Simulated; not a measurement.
# F-GeGe-F chair monolayer in a perpendicular field

What dipole does a perpendicular field induce in the F-GeGe-F chair monolayer? A positive field points along +c.

Calculated with an electronic-structure code; plane-wave DFT, PBE-D3(BJ), built-in PAW.

## (1) Starting point

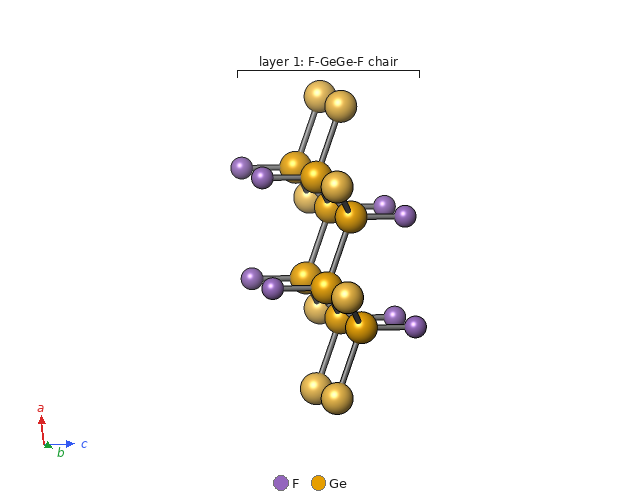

The starting structure, seen from the side, with the c axis across the page (fluorine purple, germanium orange). 2×2×1 cells are drawn. Some periodic images of atoms are drawn too.

The cell holds 4 atoms: 2 F and 2 Ge. Cell: a = 3.960 Å, b = 3.960 Å, c = 39.640 Å, α = 90.0°, β = 90.0°, γ = 120.0°. Vacuum lies along c.

## (2) Relaxation

The starting cell is a guess, so the in-plane lattice and the atoms are relaxed first, with the slab cut off from its images along the normal.

Contents of input.yaml:

```yaml
crystal:
  lattice:
    - [3.96, 0.0, 0.0]
    - [-1.98, 3.429460599, 0.0]
    - [0.0, 0.0, 39.6399999988]
  atoms:
    - { symbol: F, position: [0.6666666667, 0.3333333333, 0.4452573159] }
    - { symbol: Ge, position: [0.6666666667, 0.3333333333, 0.4899091826] }
    - { symbol: Ge, position: [0.3333333333, 0.6666666667, 0.5100908174] }
    - { symbol: F, position: [0.3333333333, 0.6666666667, 0.5547426841] }
  periodic: [true, true, false]
kpoints:
  mp_grid: { grid: [12, 12, 1] }
hamiltonian:
  xc: pbe
  dispersion: d3bj
scf:
  occupations: { method: fermi_dirac, width: 0.05 }
  convergence: { dr2_threshold: 1.0e-09 }
relax:
  f_tol: 0.004
  max_steps: 90
  cell: {}
output:
  write_potential: true
  write_density: true
  volumetric_format: npy
```

Run with:

```sh
$ dft run input.yaml --threads 2 --pin off --max-ram 3072MiB --backend cpu --events-out ev --progress --plain --runs-dir out
```

Numbers of over 12 decimals in the logs are rounded to 6 here.

The program printed:

```text
Warning: relax.cell: scf.convergence.dr2_threshold = 1e-9 eV is looser than the 1.94518848032e-10 eV advised for a relaxation that steers and ends on the stress (1e-10 eV for each atom of the cell: 4, times the square of relax.cell.stress_2d_tol = 0.05 N/m over 14.3 Å (the atoms' height at the walk's start and 5 Å past either face), 3.487e-2 GPa, over a crystal's default 0.05). What an SCF threshold leaves in a stress goes as its square root, and in the free energy as the threshold itself, and one threshold admits the most on a small cell: [figures from the program's tests cut] Set scf.convergence.dr2_threshold to 1.94518848032e-10 eV or tighter. [rest of the remark cut]
Engine: dft, x86_64-unknown-linux-gnu
Pseudopotentials: kind: paw
Pseudopotential: F, paw, valence charge 7, recommended cutoff 420 eV (normal), F.paw
Pseudopotential: Ge, paw, valence charge 14, recommended cutoff 420 eV (normal), Ge.paw
Functional definition: PBE
  parameter kappa = 0.804
  parameter beta = 0.066725
  exchange = pbe_x(kappa = kappa, mu = beta*pi^2/3)
  correlation = pbe_c(beta = beta)
Crystal: 4 atoms, lattice volume = 538.338 Å³
Basis set: ecut = 420 eV, 10645 PW (Γ), exchange–correlation on 54×54×540 points (8 copies of the dense FFT grid, shifted against one another)
Bands: 26, of which v1, the nominal top of the filled ones, is band 21 counted from 1 (20 counted from 0)
Symmetry: 12 space group operations
Space group: P-3m1 (ITA 164), of the structure as read, at distance tolerance 8.1e-5 Å
k-points: 19 of 144
Non-local potential: F, projectors of the file, l = 0: 2, l = 1: 2, l = 2: 1
Non-local potential: Ge, projectors of the file, l = 0: 2, l = 1: 2, l = 2: 3, l = 3: 1
PAW form: soft (Blöchl's): semilocal exchange-correlation on the pseudo side does not see the compensation charge
PAW one-centre angular grid: F, 110 points (default); XC on 64 Gauss nodes
PAW one-centre angular grid: Ge, 590 points (default); XC on 64 Gauss nodes
Initial density: superposition of atomic densities (neutral atoms: chi_scale 0, normalization atom), corrected by the library's trained network
Initial wavefunctions: pseudopotential atomic-orbital guess
Functional: x = pbe(κ = 0.804, μ = 0.219515), c = pbe(β = 0.066725)
SCF iter   1: F=—  HF=-10206.680804 eV  |F-HF|=—  |Δ(HF+E_count)|=         —  Δρ=2.01e-3  dr2=1.68e-2  ethr=1.77e-3  ⟨swp⟩=10.5  Hψ=2899  notcnv=0
preconditioner: auto → Resta (q_TF=auto, 1.783 Å⁻¹)  ε∞=1.2  [insulator: Δε(μ)=0.832 eV  Ē_g=20.911 eV  σ=0.050 eV  W_gap=1.00  n_scr=22 (ndim 8)  ℏωp=10.4 eV  f_vac=0.841  D(μ)=0.00/eV (n_scr^D=0)  ε∞_Penn≈1.2  vacuum switching on, ρ_ref=3.2e-2 e/Å³]
SCF iter   2: F=—  HF=-10206.681494 eV  |F-HF|=—  |Δ(HF+E_count)|=   6.90e-4  Δρ=1.15e-3  dr2=5.14e-3  ethr=4.00e-5  ⟨swp⟩=3.5  Hψ=1267  notcnv=0  defer=10
SCF iter   3: F=—  HF=-10206.681195 eV  |F-HF|=—  |Δ(HF+E_count)|=   2.99e-4  Δρ=5.96e-4  dr2=1.36e-3  ethr=1.22e-5  ⟨swp⟩=2.9  Hψ=854  notcnv=0  defer=10
SCF iter   4: F=—  HF=-10206.681432 eV  |F-HF|=—  |Δ(HF+E_count)|=   2.37e-4  Δρ=1.92e-4  dr2=1.46e-4  ethr=3.23e-6  ⟨swp⟩=2.8  Hψ=810  notcnv=0  defer=10
SCF iter   5: F=—  HF=-10206.681635 eV  |F-HF|=—  |Δ(HF+E_count)|=   2.04e-4  Δρ=5.12e-5  dr2=1.00e-5  ethr=3.47e-7  ⟨swp⟩=3.2  Hψ=1000  notcnv=0  defer=10
SCF iter   6: F=—  HF=-10206.681638 eV  |F-HF|=—  |Δ(HF+E_count)|=   2.91e-6  Δρ=9.93e-6  dr2=3.80e-7  ethr=2.39e-8  ⟨swp⟩=2.7  Hψ=829  notcnv=0  defer=10
SCF iter   7: F=—  HF=-10206.681660 eV  |F-HF|=—  |Δ(HF+E_count)|=   2.20e-5  Δρ=1.73e-6  dr2=8.76e-9  ethr=9.05e-10  ⟨swp⟩=3.4  Hψ=998  notcnv=0  defer=10
SCF iter   8: F=-10206.681660 eV  HF=-10206.681660 eV  |F-HF|=2.20e-9  |Δ(HF+E_count)|=   3.64e-8  Δρ=2.22e-7  dr2=1.32e-10  ethr=2.38e-12  ⟨swp⟩=11.2  Hψ=3760  notcnv=0
SCF 1 converged in 8 iterations: F = -10206.681660 eV  dr2 = 1.32e-10
  greatest PAW one-centre occupation: 0.999 electrons in one spin orbital (limit 2), on the Ge atom at site 2 (counted from 0), in its partial waves of l = 2
relax step   1: F+E_penalty+E_count = -10206.68166038 eV  Δ(F+E_penalty+E_count) = +0.000e0 eV  max|allowed force component| = 3.125e-1 eV/Å  Δτ_max = 0.0000 Å  P = +3.352 N/m  Ω = 538.338 Å³  fix = [c, alpha, beta]  reactions: c +0.000 N/m  (8 SCF iters, accepted)
Crystal: 4 atoms, lattice volume = 579.023 Å³
Basis set: ecut = 420 eV, 11257 PW (Γ), exchange–correlation on 54×54×540 points (8 copies of the dense FFT grid, shifted against one another)
Initial density: handed on by an earlier stage of this run
Initial wavefunctions: those handed on with the density
iter 1 solved again at ethr=4.59e-4 eV; its pass at ethr=3.10e-3 eV (dr2=1.93e-1 eV) is discarded
SCF iter   1: F=—  HF=-10206.882894 eV  |F-HF|=—  |Δ(HF+E_count)|=         —  Δρ=1.07e-2  dr2=1.96e-1  ethr=4.59e-4  ⟨swp⟩=2.1  Hψ=3142  notcnv=0
preconditioner: auto → Resta (q_TF=auto, 1.762 Å⁻¹)  ε∞=1.2  [insulator: Δε(μ)=0.328 eV  Ē_g=20.904 eV  σ=0.050 eV  W_gap=0.92  n_scr=22 (ndim 8)  ℏωp=10.0 eV  f_vac=0.852  D(μ)=0.03/eV (n_scr^D=0)  ε∞_Penn≈1.2  vacuum switching on, ρ_ref=3.2e-2 e/Å³]
SCF iter   2: F=—  HF=-10206.848012 eV  |F-HF|=—  |Δ(HF+E_count)|=   3.49e-2  Δρ=5.16e-3  dr2=5.50e-2  ethr=4.59e-4  ⟨swp⟩=3.3  Hψ=885  notcnv=0
SCF iter   3: F=—  HF=-10206.845127 eV  |F-HF|=—  |Δ(HF+E_count)|=   2.88e-3  Δρ=2.83e-3  dr2=1.81e-2  ethr=1.31e-4  ⟨swp⟩=2.8  Hψ=1021  notcnv=0  defer=16
SCF iter   4: F=—  HF=-10206.842493 eV  |F-HF|=—  |Δ(HF+E_count)|=   2.63e-3  Δρ=5.44e-4  dr2=4.20e-4  ethr=4.31e-5  ⟨swp⟩=2.7  Hψ=806  notcnv=0  defer=16
SCF iter   5: F=—  HF=-10206.842618 eV  |F-HF|=—  |Δ(HF+E_count)|=   1.25e-4  Δρ=6.65e-5  dr2=9.64e-6  ethr=1.00e-6  ⟨swp⟩=3.1  Hψ=899  notcnv=0  defer=16
SCF iter   6: F=—  HF=-10206.842562 eV  |F-HF|=—  |Δ(HF+E_count)|=   5.55e-5  Δρ=2.14e-5  dr2=1.34e-6  ethr=2.30e-8  ⟨swp⟩=2.9  Hψ=936  notcnv=0  defer=16
SCF iter   7: F=—  HF=-10206.842580 eV  |F-HF|=—  |Δ(HF+E_count)|=   1.74e-5  Δρ=7.42e-6  dr2=1.58e-7  ethr=3.18e-9  ⟨swp⟩=3.0  Hψ=970  notcnv=0  defer=16
SCF iter   8: F=—  HF=-10206.842580 eV  |F-HF|=—  |Δ(HF+E_count)|=   3.94e-8  Δρ=2.21e-6  dr2=1.40e-8  ethr=3.77e-10  ⟨swp⟩=3.2  Hψ=1071  notcnv=0  defer=16
SCF iter   9: F=-10206.842580 eV  HF=-10206.842580 eV  |F-HF|=3.46e-11  |Δ(HF+E_count)|=   4.95e-9  Δρ=2.08e-7  dr2=1.17e-10  ethr=2.38e-12  ⟨swp⟩=10.0  Hψ=4217  notcnv=0
SCF 2 converged in 9 iterations: F = -10206.842580 eV  dr2 = 1.17e-10
[...]
relax step   5: F+E_penalty+E_count = -10206.87019700 eV  Δ(F+E_penalty+E_count) = -3.422e-4 eV  max|allowed force component| = 4.206e-3 eV/Å  Δτ_max = 0.0016 Å  P = -0.007 N/m  Ω = 600.313 Å³  energy of the carried Pulay correction = -1.967e-2 eV  fix = [c, alpha, beta]  reactions: c -0.000 N/m  (7 SCF iters, accepted)
relax step   6: F+E_penalty+E_count = -10206.87023974 eV  Δ(F+E_penalty+E_count) = -4.274e-5 eV  max|allowed force component| = 1.879e-4 eV/Å  Δτ_max = 0.0002 Å  P = -0.001 N/m  Ω = 600.176 Å³  energy of the carried Pulay correction = -1.963e-2 eV  fix = [c, alpha, beta]  reactions: c -0.000 N/m  (4 SCF iters, accepted)
relax step   7: F+E_penalty+E_count = -10206.91570316 eV  Δ(F+E_penalty+E_count) = -4.546e-2 eV  max|allowed force component| = 1.076e-3 eV/Å  Δτ_max = 0.0000 Å  P = +0.626 N/m  Ω = 600.176 Å³  fix = [c, alpha, beta]  reactions: c +0.000 N/m  stress off target by 6.26e-1 N/m on what of the cell is left free  SCF on the basis re-selected at this cell (its energy is not comparable with the rows above)  (8 SCF iters)
relax step   8: F+E_penalty+E_count = -10206.91954707 eV  Δ(F+E_penalty+E_count) = -3.844e-3 eV  max|allowed force component| = 6.319e-3 eV/Å  Δτ_max = 0.0075 Å  P = +0.204 N/m  Ω = 612.333 Å³  energy of the carried Pulay correction = -4.011e-3 eV  fix = [c, alpha, beta]  reactions: c +0.000 N/m  (7 SCF iters, accepted)
relax step   9: F+E_penalty+E_count = -10206.91818175 eV  Δ(F+E_penalty+E_count) = +1.365e-3 eV  max|allowed force component| = 1.697e-2 eV/Å  Δτ_max = 0.0073 Å  P = +0.032 N/m  Ω = 618.422 Å³  energy of the carried Pulay correction = -6.307e-3 eV  fix = [c, alpha, beta]  reactions: c +0.000 N/m  (7 SCF iters, accepted)
relax step  10: F+E_penalty+E_count = -10206.91814168 eV  Δ(F+E_penalty+E_count) = +4.007e-5 eV  max|allowed force component| = 6.751e-3 eV/Å  Δτ_max = 0.0039 Å  P = -0.005 N/m  Ω = 618.810 Å³  energy of the carried Pulay correction = -6.460e-3 eV  fix = [c, alpha, beta]  reactions: c -0.000 N/m  (6 SCF iters, accepted)
relax step  11: F+E_penalty+E_count = -10206.91817743 eV  Δ(F+E_penalty+E_count) = -3.575e-5 eV  max|allowed force component| = 1.133e-4 eV/Å  Δτ_max = 0.0005 Å  P = +0.000 N/m  Ω = 618.727 Å³  energy of the carried Pulay correction = -6.427e-3 eV  fix = [c, alpha, beta]  reactions: c +0.000 N/m  (5 SCF iters, accepted)
iter 1 solved again at ethr=1.35e-7 eV; its pass at ethr=3.10e-3 eV (dr2=5.68e-5 eV) is discarded
SCF iter   1: F=—  HF=-10206.900504 eV  |F-HF|=—  |Δ(HF+E_count)|=         —  Δρ=3.50e-4  dr2=2.58e-5  ethr=1.35e-7  ⟨swp⟩=5.4  Hψ=4729  notcnv=0
preconditioner: auto → LDOS  [insulator: Δε(μ)=0.940 eV  Ē_g=20.598 eV  σ=0.050 eV  W_gap=0.69  n_scr=50 (ndim 8)  ℏωp=9.7 eV  f_vac=0.852  D(μ)=0.22/eV (n_scr^D=2)  ε∞_Penn≈1.2  β→1.0]
SCF iter   2: F=—  HF=-10206.925229 eV  |F-HF|=—  |Δ(HF+E_count)|=   2.47e-2  Δρ=4.73e-5  dr2=7.90e-6  ethr=6.14e-8  ⟨swp⟩=3.6  Hψ=1211  notcnv=0  defer=1
SCF iter   3: F=—  HF=-10206.925147 eV  |F-HF|=—  |Δ(HF+E_count)|=   8.18e-5  Δρ=3.55e-5  dr2=5.65e-6  ethr=1.88e-8  ⟨swp⟩=2.9  Hψ=811  notcnv=0  defer=1
SCF iter   4: F=—  HF=-10206.925223 eV  |F-HF|=—  |Δ(HF+E_count)|=   7.60e-5  Δρ=5.59e-6  dr2=1.66e-7  ethr=1.35e-8  ⟨swp⟩=2.3  Hψ=663  notcnv=0  defer=1
SCF iter   5: F=—  HF=-10206.925083 eV  |F-HF|=—  |Δ(HF+E_count)|=   1.40e-4  Δρ=1.08e-6  dr2=7.10e-9  ethr=3.94e-10  ⟨swp⟩=2.8  Hψ=864  notcnv=0  defer=1
SCF iter   6: F=-10206.925084 eV  HF=-10206.925084 eV  |F-HF|=2.44e-8  |Δ(HF+E_count)|=   8.27e-7  Δρ=1.76e-7  dr2=1.33e-10  ethr=2.38e-12  ⟨swp⟩=16.8  Hψ=4137  notcnv=0
SCF 12 converged in 6 iterations: F = -10206.925084 eV  dr2 = 1.33e-10
  greatest PAW one-centre occupation: 0.998 electrons in one spin orbital (limit 2), on the Ge atom at site 2 (counted from 0), in its partial waves of l = 2
relax step  12: F+E_penalty+E_count = -10206.92508404 eV  Δ(F+E_penalty+E_count) = -6.907e-3 eV  max|allowed force component| = 1.381e-4 eV/Å  Δτ_max = 0.0000 Å  P = +0.037 N/m  Ω = 618.727 Å³  fix = [c, alpha, beta]  reactions: c +0.000 N/m  stress off target by 3.70e-2 N/m on what of the cell is left free  SCF on the basis re-selected at this cell (its energy is not comparable with the rows above)  (6 SCF iters)
basis re-selected at this cell: Δ(F+E_penalty+E_count) = -6.907e-3 eV, ΔP = +0.037 N/m vs the last step (what re-selecting the basis moved, of the pressure what is left beyond the Pulay correction that the steps carried, after the strain that the cell walked since its last selection, with what the two solves' SCF thresholds leave and, on support functions, any second-order correction that the steps lacked; it is no m [...]
WARN: The output density's exchange-correlation potential varies sharply where the density is thin. Do not read a vacuum level from v_tot or v_xc, or from such a field of the output density. On a cell that repeats whose density bears no net charge and no dipole along the vacuum's axis use v_es (v_loc + v_h of the components); under efield.dipole_correction with no amplitude use v_es + v_field, which holds any externa [...]
SCF converged after 6 iterations
Free energy (F): -10206.925084 eV
Harris-Foulkes:  -10206.925084 eV  (|F-HF|=2.44e-8)
Internal energy: -10206.923191 eV  (E = F + TS)
E sigma→0 (E₀):  -10206.924138 eV
Entropy (-TS):   -0.001893 eV (-0.473 meV/atom)
Fermi energy:    -7.030685 eV
--- Per-component energies (eV) ---
  E_band       = -961.415357
  E_kinetic    = 631.639387
  E_local      = -93258.831225  (includes V_loc(G=0)·N_el)
  E_nonlocal   = 984.141565
  E_hartree    = 45884.524689
  E_xc         = -308.296624
  E_vxc        = -330.408822  (∫ρ·V_xc dr)
  E_paw        = -4440.354088  (= ΣΔE_a)
  E_vpaw       = -757.009751  (= ΣTr[D̂ρ^β])
  E_aug_tail   = 0.004726  (compensation charges beyond the density's cutoff)
  E_ewald      = 40300.570870
  E_disp       = -0.322492  (pairwise vdW)
  E_smearing   = -0.001893  (= −TS)
  E_closure    = -0.000000  (closes the sum)
  Σ components = -10206.925084   (vs F -10206.925084, Δ=0.00e0)
--- Forces (eV/Å), atoms counted from 1 ---
  atom   1  F     -0.00000000     0.00000000     0.00005085
  atom   2  Ge    -0.00000000     0.00000000    -0.00013810
  atom   3  Ge     0.00000000    -0.00000000     0.00013810
  atom   4  F      0.00000000    -0.00000000    -0.00005085
  max |Σ_I F_I| component: 1.85e-17 eV/Å
--- 2D stress c σ (N/m, compression-positive) ---
        0.037049       0.000000      -0.000000
        0.000000       0.037049      -0.000000
       -0.000000      -0.000000       0.000000
  P = ½ c Tr σ = 0.0370 N/m
--- Band table (eV; the first three rows and the last of 19) ---
  k-point 0: bands = [... 17 lower, -10.9022, -10.9022, -7.1468, -7.0704, -7.0704, -5.0800, -3.0832, -3.0832, ... 1 higher]
  k-point 1: bands = [... 17 lower, -10.9021, -10.8952, -8.1369, -7.1810, -6.1284, -4.9653, -3.1146, -2.8281, ... 1 higher]
  k-point 2: bands = [... 17 lower, -10.9034, -10.8783, -9.0289, -7.4360, -5.4891, -4.7059, -2.8594, -2.1481, ... 1 higher]
  k-point 18: bands = [... 17 lower, -11.0111, -10.5649, -10.5649, -9.1006, -2.5570, -2.5570, -1.5484, -1.5484, ... 1 higher]
  the weakly bound empty levels are not read free of the cell's end (no_gap_told)
--- Relaxed structure (10 steps of the walk, 10 accepted, 2 SCFs on fresh bases) ---
  F+E_penalty+E_count = -10206.92508404 eV   max|allowed force component| = 1.381e-4 eV/Å   (the final SCF, on the basis selected at the relaxed cell)
  cell:  # Å, volume = 618.7271 Å³
    - [4.245388, 0.0, 0]
    - [-2.122694, 3.676614, 0]
    - [0, 0, 39.6399999988]
  atoms:
    - { symbol: F, position: [0.666667, 0.333333, 0.447862] }
    - { symbol: Ge, position: [0.666667, 0.333333, 0.492520] }
    - { symbol: Ge, position: [0.333333, 0.666667, 0.507480] }
    - { symbol: F, position: [0.333333, 0.666667, 0.552138] }
```

It took 3.7 min on 2 threads of Intel Xeon at 2.50GHz (Skylake/Cascade Lake), shared host; peak memory 0.87 GiB.

The steps of the relaxation:

```csv
step,energy less that of the first step (eV),largest force component (eV/Å),volume (Å³)
1,0.0000,0.3125,538.34
2,-0.1609,0.2206,579.02
3,-0.1777,0.2172,609.94
4,-0.1882,0.0509,601.05
5,-0.1885,0.0042,600.31
6,-0.1886,0.0002,600.18
7*,-0.2340,0.0011,600.18
8,-0.2379,0.0063,612.33
9,-0.2365,0.0170,618.42
10,-0.2365,0.0068,618.81
11,-0.2365,0.0001,618.73
12*,-0.2434,0.0001,618.73
```

Relaxation steps marked * repeat the geometry before them on a plane-wave basis chosen anew for their cell, so energy and pressure can jump there.

Forces are held to the 12 operations that the run works with; a distortion that breaks them can't arise in this run.

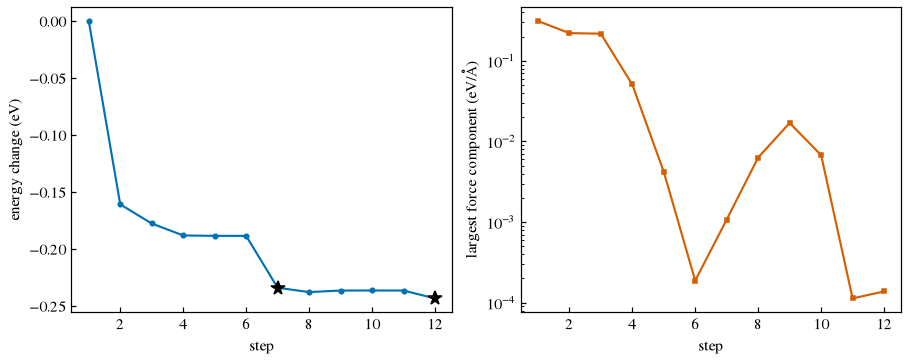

Energy and largest force along the relaxation. Stars mark steps on a basis chosen anew.

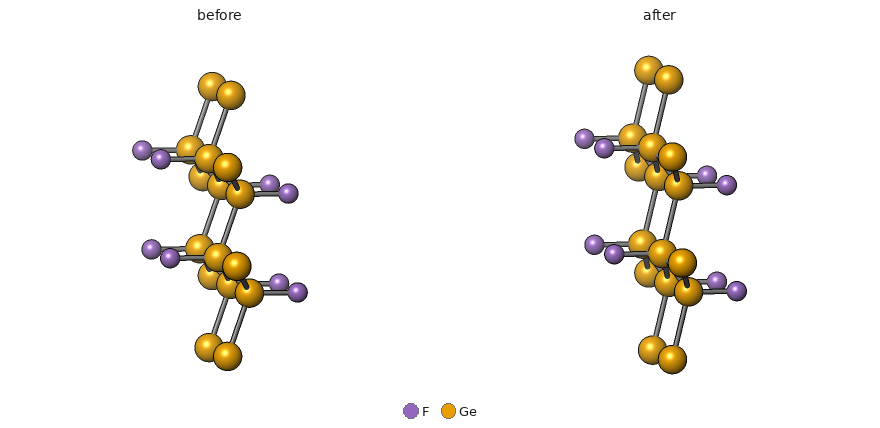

Before and after, at one scale.

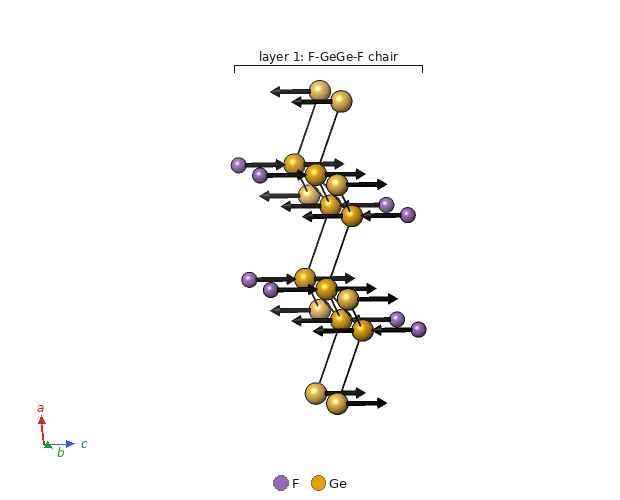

Displacements in the relaxation, exaggerated, measured against the changing cell; the longest in the cell stands for 0.10 Å. 2×2×1 cells are drawn. Some periodic images of atoms are drawn too.

| cell as run | before | after | change |
| --- | --- | --- | --- |
| a (Å) | 3.960 | 4.245 | +7.2 % |
| b (Å) | 3.960 | 4.245 | +7.2 % |

The atoms that moved most (Å, along periodic axes as changes of fractional coordinates times the final cell, across vacuum about the mean position):

```
atom     dx     dy      dz  length
 Ge3  0.000  0.000  -0.103   0.103
 Ge2  0.000  0.000   0.103   0.103
  F1  0.000  0.000   0.103   0.103
  F4  0.000  0.000  -0.103   0.103
```

Final coordinates:

```cif
data_structure
_symmetry_space_group_name_H-M 'P 1'
_symmetry_Int_Tables_number 1
_cell_length_a 4.2454
_cell_length_b 4.2454
_cell_length_c 39.6400
_cell_angle_alpha 90.000
_cell_angle_beta 90.000
_cell_angle_gamma 120.000
_cell_volume 618.73
loop_
_atom_site_label
_atom_site_type_symbol
_atom_site_fract_x
_atom_site_fract_y
_atom_site_fract_z
_atom_site_occupancy
F1 F 0.66667 0.33333 0.44786 1
Ge2 Ge 0.66667 0.33333 0.49252 1
Ge3 Ge 0.33333 0.66667 0.50748 1
F4 F 0.33333 0.66667 0.55214 1
```

Numbers from this step:

```yaml
energy_at_zero_smearing: -10206.9241 eV
```

The lattice constant a goes from 3.960 to 4.245 Å.

[end of part 1 of 2]

[Logs are printed without paths, hosts, clocks, repeated set-up lines and the standing remarks that a program may print on its own settings, such as how far it seeks lower states.]

[Hosts, paths, dates, database ids (printed as entryN), source tags and the programs' standing remarks are cut or masked in the printed files.]

[Maps of the electrostatic potential energy from the program leave out the sawtooth potential of an applied field or a dipole correction, so their vacuum need not be flat; planar profiles and work functions include it.]
